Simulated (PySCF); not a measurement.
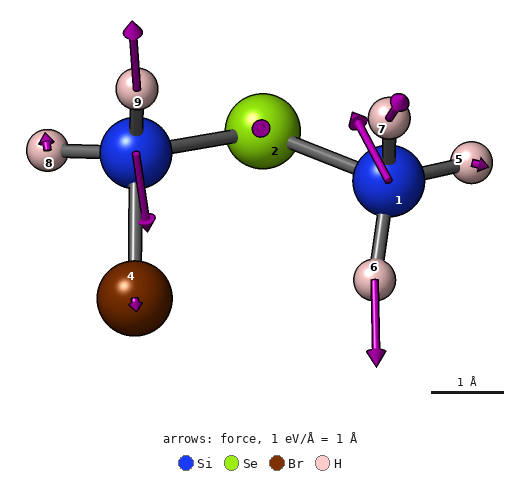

Starting geometry of Si2H5SeBr with the computed forces as purple arrows. A ball-and-stick model, seen from a free direction.

The start comes from GFN2-xTB. Its atoms were then displaced at random by about 0.01 Å.

Computed with PBE0-D3(BJ)/def2-SVP geometry optimisation, gas phase (PySCF). 

Is this structure relaxed? If not, where do the atoms go?

It isn't relaxed: the largest force vector, on a Si atom, is 1.44 eV/Å. The final displacements have little in common with the starting forces (cosine between the two patterns 0.10). An H atom moves most after the best rigid fit: 0.44 Å. By element the largest moves are H 0.44 Å, Se 0.32 Å, Br 0.15 Å, Si 0.13 Å. Some distances before and after: H–Si 1.425 → 1.489 Å, H–Si 1.451 → 1.492 Å, H–Si 1.479 → 1.490 Å, Se–Si 2.260 → 2.268 Å. Bond angles that change, for instance: Si–Se–Si 101.8° → 94.7°, Se–Si–H 101.1° → 105.8°, Br–Si–H 104.6° → 108.9°. Among other motions, groups turn about Se–Si by about 20°. Over 9 geometry steps the energy falls by 4.02 kcal/mol.

Run time: the PBE0-D3(BJ)/def2-SVP geometry optimisation behind this (9 atoms in its input) took 72 s of wall time on one thread of Arm Neoverse V2, with a peak memory of 0.53 GiB. The host was shared with other jobs, which can slow a run.
